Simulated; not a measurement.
# Al₂GaN₃: infrared and Raman lines

Al₂GaN₃ (space group I4̄m2, No. 119), a = 3.128 Å and c = 13.216 Å. The modes were computed with PBEsol by linear response (a plane-wave cutoff of 420 eV and 8 × 8 × 8 k-points), at the computed lattice constants. Each line is drawn with a width of 12 cm⁻¹, chosen for the plot; the lines are those of transverse modes, and the longitudinal ones of polar modes lie higher.

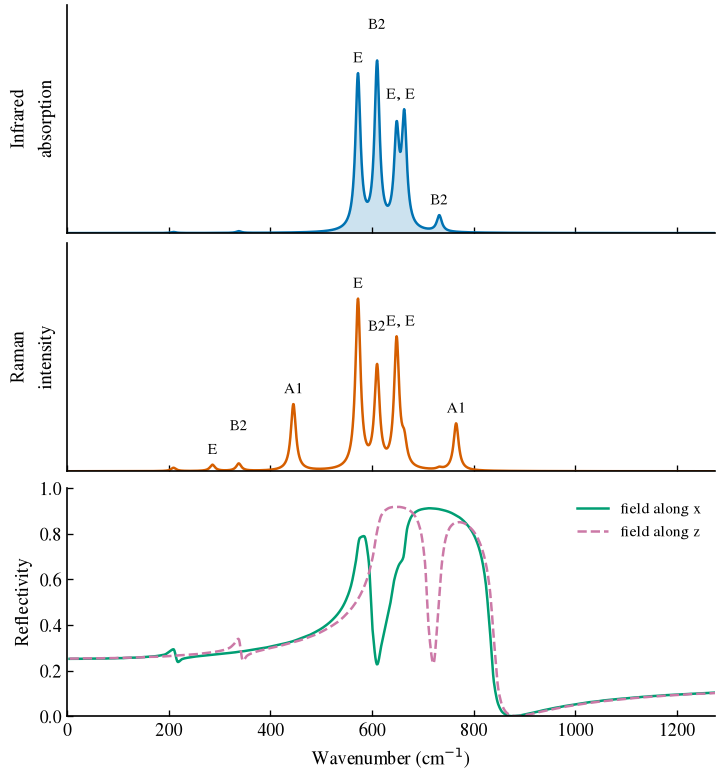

Of the 18 modes at the zone centre three are acoustic. The other 15 lie at ten frequencies. In the infrared spectrum the B2 mode at 610.2 cm⁻¹ is the strongest. In the Raman spectrum the E mode at 572.6 cm⁻¹ is the strongest. The crystal lacks a centre of inversion, which lets modes appear in both spectra: 210, 338, 573 and 610 cm⁻¹ among others. With the field along x more than 80 % of the light is reflected from about 670 to 800 cm⁻¹: the reststrahlen band. The reflectivity treats each mode as an oscillator whose damping is assumed to be 2 % of its frequency.

The structure was drawn up for calculations; no measured crystal of this kind stands behind it.

Measured cost: 5.2 min on 8 threads of Arm Neoverse V2, shared host (DFPT phonons and Raman tensors, PBEsol, Al2GaN3, 6 atoms, k-mesh 8×8×8, cutoff 420 eV).
